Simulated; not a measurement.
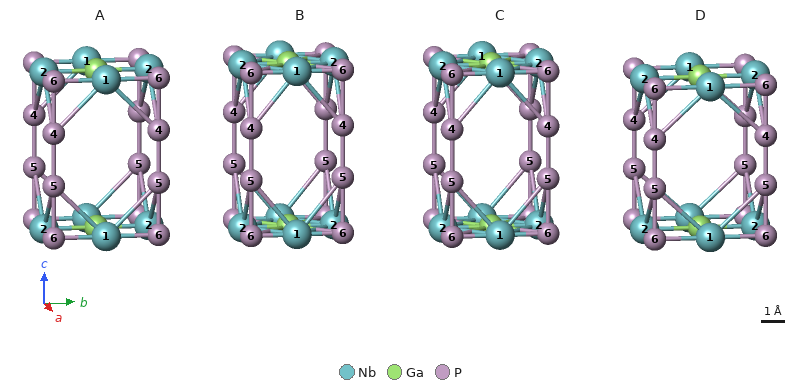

4 geometries from one relaxation of solid Nb$_{2}$GaP$_{3}$ (a generated structure, set up in P4/mmm) (coarse preliminary run), in shuffled order. Style: ball-and-stick. Shown: the cell of the calculation, slightly off an axis.

Method: DFT PBE, scalar-relativistic, plane waves, PAW. Set-up: plane-wave cutoff 420 eV; k-point mesh 4 × 4 × 4; occupations gaussian; smearing width 0.1 eV; no spin polarisation; cell and atoms relaxed; force threshold 0.04 eV/Å; at most 70 steps.

> Put them in the order of the run, from the start to the converged end.

B, C, A, D. They are steps 0, 1, 3, 11, at +14.117 eV per cell of the calculation, +7.407 eV per cell of the calculation, +1.044 eV per cell of the calculation relative to the last. After 9 accepted moves (11 points after the start) the energy has fallen by 14.117 eV per cell of the calculation. Largest force component: 0.63 eV/Å at the start, 0.013 eV/Å at the end. The pressure goes from 72.22 to 0.10 GPa. At 2 points the geometry stayed and the basis and grid were re-selected for the new cell (energy shift of 0.180 eV per cell of the calculation at most each time). The largest moves relative to the cell, 0.017 Å, are those of P atoms. Ga and Nb stay in place. The drawn cell changes as follows: a = b 4.077 → 4.943 Å (+21.2 %), c 7.251 → 6.712 Å (−7.4 %); the volume changes by +36.0 %. Among the contacts that change: Ga–P 2.883 → 3.495 Å, Nb–Nb 2.883 → 3.495 Å, Nb–P 2.039 → 2.471 Å, Ga–Nb 2.039 → 2.471 Å. Among the angles between lasting bonds that change: Nb–P–Nb 79.2° → 95.1°, Nb–P–P 140.4° → 132.5°. The space group stays P4/mmm (No. 123). The run took 76 s on 1 thread of Arm Neoverse V1, on a shared host, peak memory 0.43 GiB.

Limits of the set-up: the k-point mesh may be coarse for a cell with partly filled bands.
